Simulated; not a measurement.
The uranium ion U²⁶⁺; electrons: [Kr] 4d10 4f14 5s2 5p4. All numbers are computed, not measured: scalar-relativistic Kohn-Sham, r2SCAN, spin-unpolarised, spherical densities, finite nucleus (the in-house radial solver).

```
Z 92
configuration [Kr] 4d10 4f14 5s2 5p4
relativity scalar-relativistic
functional r2scan,r2scan
spin unpolarised
nucleus finite rms 5.8571 fm
c 137.035999084
```

Wanted: the radial probability densities P² of 5p and 4f.

4f: outer maximum at 0.283 bohr, ⟨r⟩ = 0.345 bohr, 0 nodes, eigenvalue −1016 eV; 5p: outer maximum at 0.668 bohr, ⟨r⟩ = 0.681 bohr, 3 nodes, eigenvalue −788.1 eV.

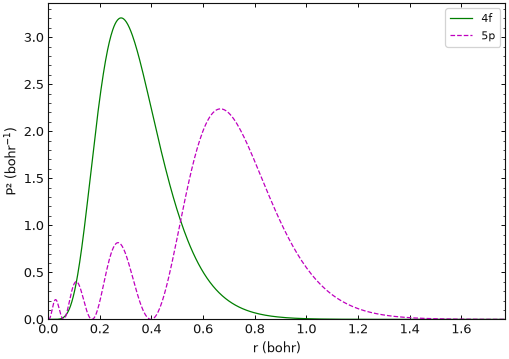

Cost: the run behind this needed 0.12 s on one thread (processor not recorded).
